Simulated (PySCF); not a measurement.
**X-ray absorption calculation, with input and output: C2HAl**

C2HAl (Aluminum Acetylene), SMILES C#[C][Al], computed with core-valence-separated TDA BHandHLYP/aug-pcX-1 H:pcseg-1 Al:def2-SVPD, K edges, non-relativistic, gas phase (PySCF 2.14.0).

The geometry comes from this level: PBE0-D3(BJ)/def2-SVP.

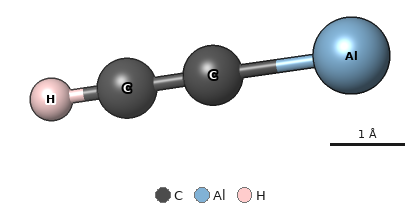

Fig. 1: The structure (ball-and-stick view, seen at a tilt). Sticks mark near contacts. Bond lengths as drawn: Al–C 1.97 Å, C–C 1.23 Å and C–H 1.08 Å.

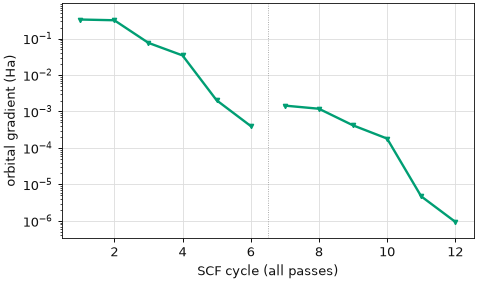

Fig. 2: Convergence of the self-consistent field: orbital gradient against the SCF cycle. The dotted line marks the change from a coarse to the final integration grid. The first 6 cycles use a coarse grid, the final grid takes over at cycle 7, and the field converges after 12 cycles in all.

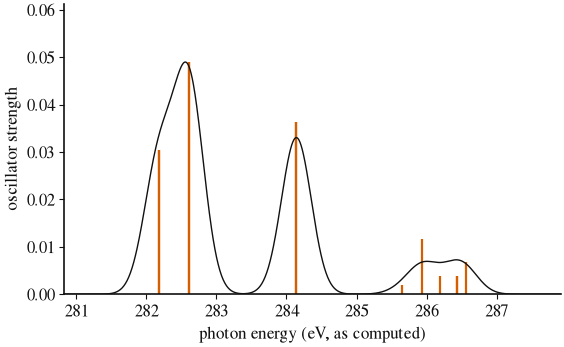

Fig. 3: Core excitations at the C K edge, with a Gaussian envelope of 0.5 eV full width. The first lies at 282.18 eV, the strongest at 282.61 eV (f = 0.049).

The input that produced these results follows, with the program's output.

**Input**
```
{"job": {"kind": "xas", "xc": "BHandHLYP", "basis": {"default": "aug-pcX-1", "H": "pcseg-1", "Al": "def2-SVPD"}}, "charge": 0, "multiplicity": 1}
C     -0.809765    -0.075718    -0.032775
C      0.383860     0.007006    -0.302286
Al     2.307429     0.127770    -0.727422
H     -1.857938    -0.146915     0.203332
```

The first line tells a small driver script what to run in PySCF; the rest is the geometry in Å.

Run as:
```bash
OMP_NUM_THREADS=1 python <driver script> task.json out
```

**What the program printed**
```
coarse grid: 4416 points
cycle   1  E = -318.9517552575  dE =  1.327e-01  |g| = 3.315e-01  |ddm| = 2.421e+00
cycle   2  E = -318.9577529001  dE = -5.998e-03  |g| = 3.165e-01  |ddm| = 1.154e+00
cycle   3  E = -318.9839646392  dE = -2.621e-02  |g| = 7.591e-02  |ddm| = 3.178e-01
cycle   4  E = -318.9852391998  dE = -1.275e-03  |g| = 3.438e-02  |ddm| = 1.038e-01
cycle   5  E = -318.9855511064  dE = -3.119e-04  |g| = 2.028e-03  |ddm| = 5.943e-02
cycle   6  E = -318.9855524874  dE = -1.381e-06  |g| = 3.997e-04  |ddm| = 8.104e-03
final grid: 39680 points
cycle   7  E = -319.0227985439  dE = -2.269e-05  |g| = 1.449e-03  |ddm| = 1.505e-02
cycle   8  E = -319.0227985555  dE = -1.152e-08  |g| = 1.190e-03  |ddm| = 2.825e-03
cycle   9  E = -319.0227988935  dE = -3.381e-07  |g| = 4.173e-04  |ddm| = 1.388e-03
cycle  10  E = -319.0227989301  dE = -3.656e-08  |g| = 1.811e-04  |ddm| = 4.045e-04
cycle  11  E = -319.0227989384  dE = -8.329e-09  |g| = 4.736e-06  |ddm| = 1.477e-04
cycle  12  E = -319.0227989384  dE = -8.527e-12  |g| = 9.475e-07  |ddm| = 9.986e-06
converged SCF energy = -319.0227989384

C K edge
   eV          f      from atoms
  282.177   0.03037   C1
  282.177   0.03037   C1
  282.605   0.04897   C0
  282.605   0.04897   C0
  284.140   0.03633   C1
  284.141   0.03633   C1
  285.655   0.00202   C1
  285.930   0.01175   C0
  286.194   0.00374   C1
  286.437   0.00383   C0
  286.437   0.00383   C0
  286.562   0.00674   C1
```

**Key numbers**

| quantity | value |
| --- | --- |
| outcome | converged |
| total energy | −319.022799 hartree |
| HOMO | −7.25 eV |
| LUMO | −1.07 eV |
| dipole moment | 0.60 D |
| hardware | 1 CPU thread, shared host |
| wall time | 1.3 s |
| peak memory | 0.35 GiB |

Hardware used: one thread of Arm Neoverse V1. The machine was shared with other jobs.
